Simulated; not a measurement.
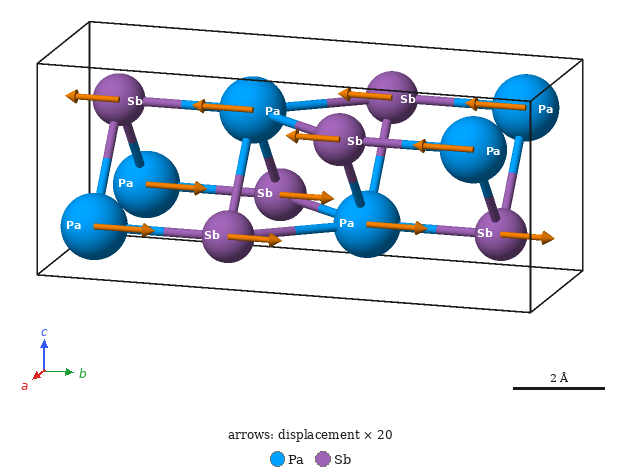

This is a relaxation of crystalline PaSb (built on the CrB type) (coarse preliminary run). The starting structure is drawn; orange arrows show the displacements (the part carried along by the change of the cell is left out), 20 times their true length.

The picture is a ball-and-stick view of the conventional cell (2 times the calculation's cell), seen slightly off an axis. Lengths and directions refer to the drawn axes.

Case: volume 26.547 Å^3/atom.

Theory: DFT PBEsol, scalar-relativistic, plane waves, PAW.

Input
```yaml
crystal:
  lattice:
    - [1.9491803841, -5.6780537282, 0.0]
    - [1.9491803841, 5.6780537282, 0.0]
    - [0.0, 0.0, 4.7972006661]
  atoms:
    - { symbol: Pa, position: [0.8842435846, 0.1157564154, 0.25], spin: 0.91 }
    - { symbol: Pa, position: [0.1157564154, 0.8842435846, 0.75], spin: 0.91 }
    - { symbol: Sb, position: [0.6129587846, 0.3870412154, 0.25] }
    - { symbol: Sb, position: [0.3870412154, 0.6129587846, 0.75] }
basis:
  ecutwfc: 420
  ecutrho_ratio: 4
kpoints:
  mp_grid: { grid: [4, 4, 4] }
hamiltonian:
  xc: pbesol
scf:
  occupations: { method: gaussian, width: 0.05 }
output:
  forces: true
  stress: true
  eigenvalues: true
  populations: true
magnetization:
  spin_polarized: true
relax:
  f_tol: 0.04
  max_steps: 40
  cell: { stress_tol: 0.4, fix: [volume] }
```

### What did the optimiser do to the structure, and how much energy did it gain?

Over 3 accepted moves (4 points after the start) the energy falls by 14.2 meV per cell of the calculation. The largest force component goes from 0.15 to 0.0059 eV/Å. The pressure goes from 0.63 to 0.11 GPa. The SCF was repeated once at an unchanged geometry on a basis and grid sized afresh for the cell, which shifted the energy by less than 0.05 meV per cell of the calculation at most. The largest moves relative to the cell, 0.070 Å, are those of Pa1 and Pa2. Pa2 goes along −b. By element the largest moves are Pa 0.070 Å, Sb 0.062 Å. The drawn cell changes at constant volume: a 3.898 → 3.918 Å (+0.5 %), b 11.356 → 11.366 Å (+0.1 %), c 4.797 → 4.769 Å (−0.6 %). Near-neighbour distances that change, for instance: Pa1–Pa2 3.559 → 3.657 Å, Pa1–Sb3 3.247 → 3.261 Å, Pa1–Sb3 (another image) 3.081 → 3.076 Å. The space group stays Cmcm (No. 63). The run took of the order of 90 core-seconds on a shared host.
